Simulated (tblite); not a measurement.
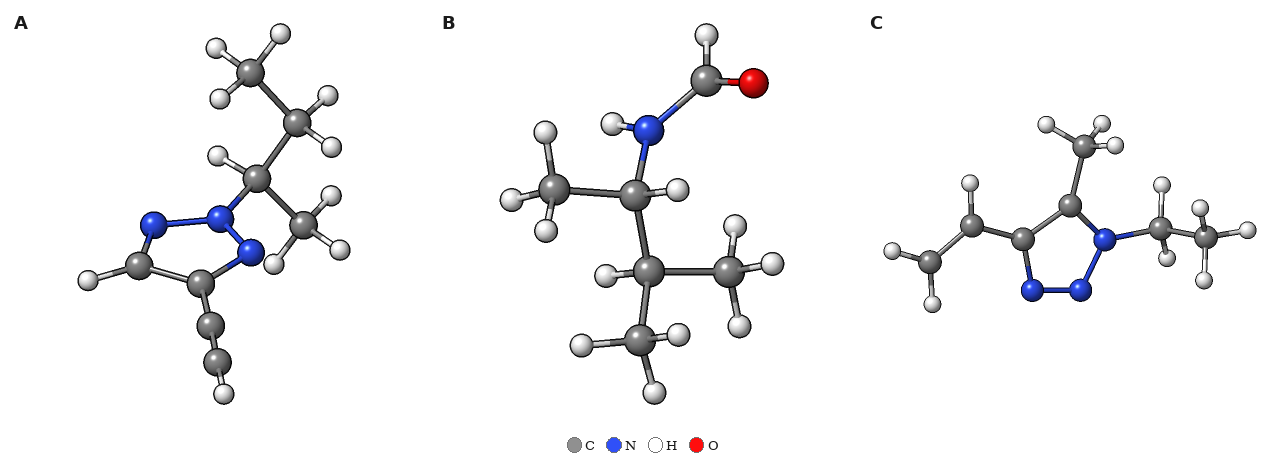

(Drawn from a calculation with tblite.)

Which panel belongs to which SMILES?
(1) C#Cc1cnn([C@H](C)CC)n1
(2) CC(C)[C@H](C)NC=O
(3) C=Cc1nnn(CC)c1C

Answer. A is (1), B is (2), C is (3).

Cost: 3 timed runs behind this (inputs of 21 to 22 atoms) needed 0.52 to 1.3 s of wall time each, on one thread of various Arm Neoverse and Intel Xeon processors. The hosts were shared with other jobs.
